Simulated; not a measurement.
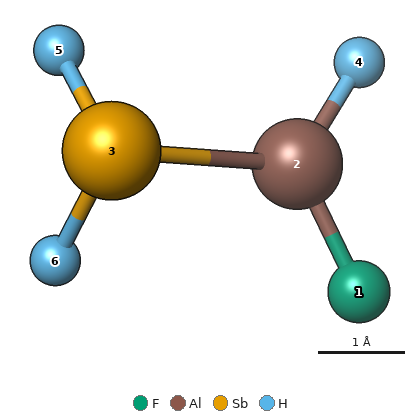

Fig. 1: The input geometry (ball-and-stick view, seen at a tilt; atoms are numbered from 1 in the order of the input). Sticks mark near contacts.

**Run report: AlSbH3F, geometry relaxation**

- system: AlSbH3F
- method: HF/STO-3G, RHF

The geometry comes from this level: PBE0-D4/def2-TZVP. Figures and captions count atoms from 1; the log counts them from 0 in places.

Output
```
The last accepted step is kept in runs//last_step.txt (removed where the run ends without a failure and the disk answers)
Functional definition: HF
  name "HF"
  exchange = exact_x
  correlation = 0
502 factors; integrals over basis functions are off by at most 1.4e-5 eV
mean field evaluation 1: about -179326.4278 eV, gradient 2.1e1 eV
mean field evaluation 2: about -179326.4408 eV, gradient 2.1e1 eV
mean field evaluation 4: about -179328.6801 eV, gradient 1.2e0 eV
mean field evaluation 8: about -179328.6890 eV, gradient 6.6e-5 eV
mean field -179328.68897066 eV, -6590.2077663205 hartree, gradient 8.5e-6 eV, S^2 0.000000; 0 other end points of the search recorded, 0 dependent functions left out
the calculation of the forces begins
reference -179328.68897066 eV, -6590.2077663205 hartree; 38, 38 occupied and 6, 6 virtual orbitals, 502 factors
relax step   1: F+E_penalty+E_count = -179328.68897066 eV  Δ(F+E_penalty+E_count) = +0.000e0 eV  max|allowed force component| = 2.752e0 eV/Å  Δτ_max = 0.0000 Å  (24 SCF iters, accepted)
these checks for a lower state are left out or cut short: starts, cluster_reference, orbital_swaps, neighbouring_geometries, increment
502 factors; integrals over basis functions are off by at most 1.3e-5 eV
mean field evaluation 16: about -179329.0115 eV, gradient 5.0e-5 eV
mean field -179329.01150357 eV, -6590.2196191866 hartree, gradient 1.1e-5 eV, S^2 0.000000; 0 other end points of the search recorded, 0 dependent functions left out
the calculation of the forces begins
reference -179329.01150357 eV, -6590.2196191866 hartree; 38, 38 occupied and 6, 6 virtual orbitals, 502 factors
relax step   2: F+E_penalty+E_count = -179329.01150357 eV  Δ(F+E_penalty+E_count) = -3.225e-1 eV  max|allowed force component| = 1.630e0 eV/Å  Δτ_max = 0.1973 Å  (26 SCF iters, accepted)
these checks for a lower state are left out or cut short: starts, cluster_reference, orbital_swaps, neighbouring_geometries, increment
502 factors; integrals over basis functions are off by at most 1.4e-5 eV
mean field -179329.09744562 eV, -6590.2227774984 hartree, gradient 1.1e-5 eV, S^2 0.000000; 0 other end points of the search recorded, 0 dependent functions left out
the calculation of the forces begins
reference -179329.09744562 eV, -6590.2227774984 hartree; 38, 38 occupied and 6, 6 virtual orbitals, 502 factors
relax step   3: F+E_penalty+E_count = -179329.09744562 eV  Δ(F+E_penalty+E_count) = -8.594e-2 eV  max|allowed force component| = 8.821e-1 eV/Å  Δτ_max = 0.0976 Å  (28 SCF iters, accepted)
these checks for a lower state are left out or cut short: starts, cluster_reference, orbital_swaps, neighbouring_geometries, increment
502 factors; integrals over basis functions are off by at most 1.4e-5 eV
mean field evaluation 32: about -179329.0958 eV, gradient 4.6e-5 eV
mean field -179329.09584680 eV, -6590.2227187430 hartree, gradient 9.9e-6 eV, S^2 0.000000; 0 other end points of the search recorded, 0 dependent functions left out
the calculation of the forces begins
reference -179329.09584680 eV, -6590.2227187430 hartree; 38, 38 occupied and 6, 6 virtual orbitals, 502 factors
relax step   4: F+E_penalty+E_count = -179329.09584680 eV  Δ(F+E_penalty+E_count) = +1.599e-3 eV  max|allowed force component| = 1.037e0 eV/Å  Δτ_max = 0.1614 Å  (26 SCF iters, rejected (line search))
these checks for a lower state are left out or cut short: starts, cluster_reference, orbital_swaps, neighbouring_geometries, increment
502 factors; integrals over basis functions are off by at most 1.4e-5 eV
mean field -179329.12604710 eV, -6590.2238285835 hartree, gradient 1.0e-5 eV, S^2 0.000000; 0 other end points of the search recorded, 0 dependent functions left out
the calculation of the forces begins
reference -179329.12604710 eV, -6590.2238285835 hartree; 38, 38 occupied and 6, 6 virtual orbitals, 502 factors
relax step   5: F+E_penalty+E_count = -179329.12604710 eV  Δ(F+E_penalty+E_count) = -2.860e-2 eV  max|allowed force component| = 8.768e-2 eV/Å  Δτ_max = 0.0787 Å  (21 SCF iters, accepted)
these checks for a lower state are left out or cut short: starts, cluster_reference, orbital_swaps, neighbouring_geometries, increment
502 factors; integrals over basis functions are off by at most 1.4e-5 eV
mean field -179329.12670632 eV, -6590.2238528094 hartree, gradient 1.1e-5 eV, S^2 0.000000; 0 other end points of the search recorded, 0 dependent functions left out
the calculation of the forces begins
reference -179329.12670632 eV, -6590.2238528094 hartree; 38, 38 occupied and 6, 6 virtual orbitals, 502 factors
relax step   6: F+E_penalty+E_count = -179329.12670632 eV  Δ(F+E_penalty+E_count) = -6.592e-4 eV  max|allowed force component| = 6.815e-2 eV/Å  Δτ_max = 0.0574 Å  (23 SCF iters, accepted)
these checks for a lower state are left out or cut short: starts, cluster_reference, orbital_swaps, neighbouring_geometries, increment
502 factors; integrals over basis functions are off by at most 1.4e-5 eV
mean field -179329.12727000 eV, -6590.2238735243 hartree, gradient 1.0e-5 eV, S^2 0.000000; 0 other end points of the search recorded, 0 dependent functions left out
the calculation of the forces begins
reference -179329.12727000 eV, -6590.2238735243 hartree; 38, 38 occupied and 6, 6 virtual orbitals, 502 factors
relax step   7: F+E_penalty+E_count = -179329.12727000 eV  Δ(F+E_penalty+E_count) = -5.637e-4 eV  max|allowed force component| = 1.255e-2 eV/Å  Δτ_max = 0.0109 Å  (22 SCF iters, accepted)
these checks for a lower state are left out or cut short: starts, cluster_reference, orbital_swaps, neighbouring_geometries, increment
502 factors; integrals over basis functions are off by at most 1.4e-5 eV
mean field -179329.12729972 eV, -6590.2238746165 hartree, gradient 1.0e-5 eV, S^2 0.000000; 0 other end points of the search recorded, 0 dependent functions left out
the calculation of the forces begins
reference -179329.12729972 eV, -6590.2238746165 hartree; 38, 38 occupied and 6, 6 virtual orbitals, 502 factors
relax step   8: F+E_penalty+E_count = -179329.12729972 eV  Δ(F+E_penalty+E_count) = -2.972e-5 eV  max|allowed force component| = 1.194e-3 eV/Å  Δτ_max = 0.0046 Å  (22 SCF iters, accepted)
502 factors; integrals over basis functions are off by at most 1.4e-5 eV
mean field evaluation 64: about -179329.1109 eV, gradient 1.1e-1 eV
```

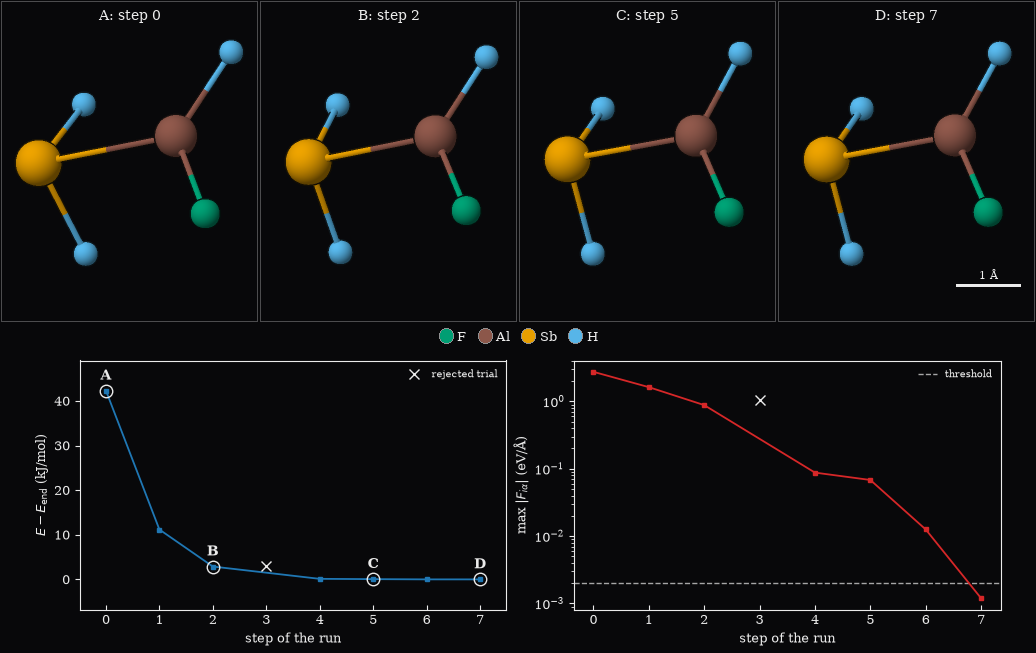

Fig. 2: Frames of the relaxation (ball-and-stick view, seen at a tilt) above the curves, on which the letters mark them (the first geometry is step 0 here and step 1 in the log).

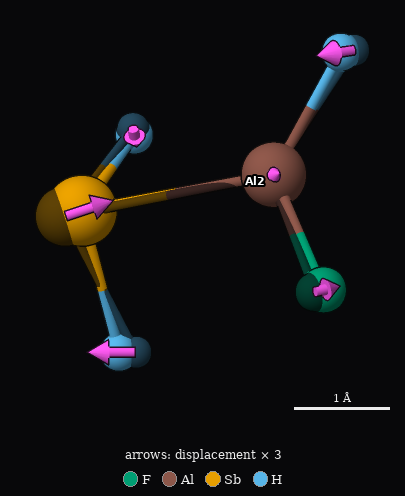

Fig. 3: Start (faint) and end (solid) with the displacements as pink arrows, magnified 3 times (ball-and-stick view, seen at a tilt). The two geometries are laid on each other by the best rigid fit. The atom that moves furthest after the best rigid fit is Sb3 (0.18 Å). By element the largest moves are Sb 0.18 Å, H 0.18 Å, F 0.11 Å, Al 0.05 Å. Distances before and after: Al2–H4 1.582 → 1.473 Å, Al2–Sb3 2.636 → 2.540 Å, Sb3–H5 1.710 → 1.637 Å, F1–Al2 1.653 → 1.609 Å. Among the angles that change: Al2–Sb3–H6 87.8° → 98.2°, Al2–Sb3–H5 88.3° → 97.5°, Sb3–Al2–H4 127.3° → 123.3°. After 7 geometry steps the energy has fallen by 42.3 kJ/mol. Largest force component: 2.8 eV/Å at the start, 0.0012 eV/Å at the end. The line search rejected the trial step at point 3 (counted from 0) and went back. (Atoms are counted from 1 in the order of the input.)

```
mean field -179329.12729972 eV, -6590.2238746165 hartree, gradient 1.0e-5 eV, S^2 0.000000; 1 other end points of the search recorded, 0 dependent functions left out
the calculation of the forces begins
reference -179329.12729972 eV, -6590.2238746165 hartree; 38, 38 occupied and 6, 6 virtual orbitals, 502 factors
Total energy: -179329.12729972 eV, -6590.2238746165 hartree
Atom 0 at    -1.194392    -1.621956     1.194910 Å, force     0.000521     0.000259    -0.000092 eV/Å
Atom 1 at    -0.354648    -1.087149    -0.069084 Å, force    -0.000018    -0.000435    -0.001166 eV/Å
Atom 2 at     1.144006     0.941278     0.228954 Å, force    -0.000021    -0.000133     0.000893 eV/Å
Atom 3 at    -0.469465    -1.828960    -1.335992 Å, force    -0.000286     0.000778     0.001194 eV/Å
Atom 4 at     0.791641     1.676673    -1.189925 Å, force     0.000083     0.000056    -0.000432 eV/Å
Atom 5 at     0.124959     1.856313     1.124937 Å, force    -0.000279    -0.000525    -0.000397 eV/Å
Dipole moment:    -0.274378    -0.119843    -0.210353 e Å
```

Trajectory as extended XYZ (Å, eV, eV/Å), 8 frames, from step=1 to step=8
```
6
Properties=species:S:1:pos:R:3:forces:R:3 step=1 energy=-179328.68897
F    -1.1146   -1.6324    1.2623    0.7074   0.6177  -1.3608
Al   -0.3361   -1.0393   -0.0698   -0.1749  -1.1639  -0.2204
Sb    1.2799    1.0037    0.3348   -2.7517  -0.0752  -1.1632
H    -0.5948   -1.8007   -1.4317    0.4097   1.2552   1.9631
H     0.8421    1.5920   -1.2099    0.5922  -0.2335   1.2248
H    -0.0344    1.8129    1.0681    1.2173  -0.4002  -0.4435
6
Properties=species:S:1:pos:R:3:forces:R:3 step=2 energy=-179329.01150
F    -1.1097   -1.6148    1.2275    0.5805   0.2185  -0.7614
Al   -0.2803   -1.0673   -0.0706   -1.6296  -1.2178   0.6331
Sb    1.1085    0.9368    0.2636    1.4488   0.1738   0.5275
H    -0.5713   -1.7344   -1.3542    0.2241  -0.0092   0.0333
H     0.8728    1.6032   -1.1705   -0.1548   0.4191  -0.7436
H     0.0221    1.8127    1.0580   -0.4691   0.4157   0.3110
6
Properties=species:S:1:pos:R:3:forces:R:3 step=3 energy=-179329.09745
F    -1.1147   -1.7118    1.2368    0.5659   0.4880  -0.8033
Al   -0.3396   -1.0688   -0.0536   -0.8644  -0.8821   0.5031
Sb    1.1300    0.9513    0.2654    0.3077   0.0537   0.2171
H    -0.5730   -1.7481   -1.3516    0.1264   0.1511   0.1996
H     0.9094    1.6464   -1.1892   -0.0780   0.0630  -0.1848
H     0.0300    1.8672    1.0460   -0.0576   0.1263   0.0682
6
Properties=species:S:1:pos:R:3:forces:R:3 step=4 energy=-179329.09585 accepted=F
F    -1.1870   -1.5736    1.1952   -0.8037  -0.5582   1.0373
Al   -0.3695   -1.1023   -0.0688    0.9977   0.7979  -0.9919
Sb    1.1419    0.9311    0.2224   -0.0296  -0.1597   0.0013
H    -0.4456   -1.8262   -1.3432   -0.1227  -0.1631  -0.0287
H     0.7747    1.6756   -1.1847   -0.0141   0.0284  -0.0508
H     0.1276    1.8316    1.1329   -0.0277   0.0547   0.0328
6
Properties=species:S:1:pos:R:3:forces:R:3 step=5 energy=-179329.12605
F    -1.1563   -1.6524    1.2146    0.0220  -0.0073  -0.0643
Al   -0.3546   -1.0908   -0.0642   -0.0214   0.0278  -0.0106
Sb    1.1403    0.9419    0.2517   -0.0527   0.0172  -0.0312
H    -0.5089   -1.7938   -1.3525    0.0123   0.0176   0.0877
H     0.8339    1.6580   -1.1892    0.0128  -0.0231   0.0173
H     0.0877    1.8733    1.0935    0.0271  -0.0323   0.0012
6
Properties=species:S:1:pos:R:3:forces:R:3 step=6 energy=-179329.12671
F    -1.1937   -1.6232    1.1960   -0.0152   0.0159   0.0056
Al   -0.3599   -1.0799   -0.0681    0.0521  -0.0682  -0.0317
Sb    1.1470    0.9413    0.2273   -0.0276  -0.0004   0.0148
H    -0.4650   -1.8259   -1.3342   -0.0228   0.0167   0.0117
H     0.7910    1.6746   -1.1917   -0.0001   0.0108   0.0022
H     0.1227    1.8493    1.1244    0.0136   0.0250  -0.0026
6
Properties=species:S:1:pos:R:3:forces:R:3 step=7 energy=-179329.12727
F    -1.1973   -1.6208    1.1931    0.0069   0.0039  -0.0054
Al   -0.3542   -1.0878   -0.0697   -0.0125  -0.0032   0.0085
Sb    1.1439    0.9411    0.2282    0.0020   0.0058  -0.0039
H    -0.4672   -1.8321   -1.3354    0.0032   0.0037   0.0008
H     0.7882    1.6777   -1.1894    0.0030  -0.0019   0.0002
H     0.1288    1.8580    1.1269   -0.0026  -0.0083  -0.0003
6
Properties=species:S:1:pos:R:3:forces:R:3 step=8 energy=-179329.12730
F    -1.1944   -1.6220    1.1949    0.0005   0.0003  -0.0001
Al   -0.3546   -1.0871   -0.0691    0.0000  -0.0004  -0.0012
Sb    1.1440    0.9413    0.2290    0.0000  -0.0001   0.0009
H    -0.4695   -1.8290   -1.3360   -0.0003   0.0008   0.0012
H     0.7916    1.6767   -1.1899    0.0001   0.0001  -0.0004
H     0.1250    1.8563    1.1249   -0.0003  -0.0005  -0.0004
```

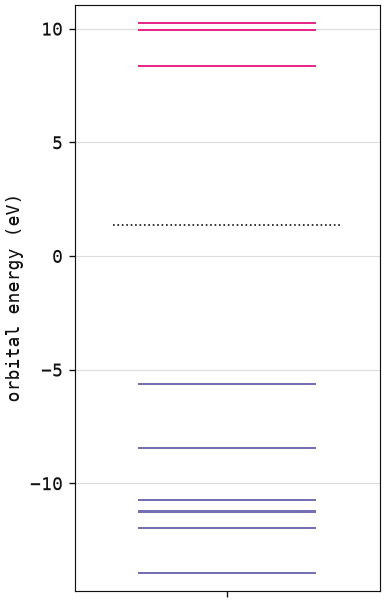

Fig. 4: Orbital energies near the frontier; the dotted line parts filled from empty levels, and levels within 0.02 eV of each other stand side by side. Highest filled −5.63 eV, lowest empty 8.37 eV, 14.00 eV apart.

The run was set up as follows.

Input file
```yaml
crystal:
  periodic: [false, false, false]
  atoms:
    - {symbol: F, position_ang: [-1.114600, -1.632400, 1.262300]}
    - {symbol: Al, position_ang: [-0.336100, -1.039300, -0.069800]}
    - {symbol: Sb, position_ang: [1.279900, 1.003700, 0.334800]}
    - {symbol: H, position_ang: [-0.594800, -1.800700, -1.431700]}
    - {symbol: H, position_ang: [0.842100, 1.592000, -1.209900]}
    - {symbol: H, position_ang: [-0.034400, 1.812900, 1.068100]}
basis:
  gaussian:
    orbitals: STO-3G
hamiltonian:
  xc: hf
relax:
  f_tol: 0.002
output:
  orbitals: {seedname: orbitals}
```

Launched with:
```bash
dft run job.yaml --threads 1 --pin off --max-ram 3480MiB --events-out events.jsonl --progress --plain --runs-dir runs
```

Key numbers

- outcome: converged
- total energy: −6590.223875 hartree
- basis functions: 44
- largest force: 0.001 eV/Å
- SCF solution under orbital rotations: stable
- HOMO: −5.63 eV
- LUMO: 8.37 eV
- dipole moment: 1.76 D
- hardware: 1 thread of Arm Neoverse V2, 24 GiB of memory available, shared host
- wall time: 7.5 s
- peak memory: 0.11 GiB
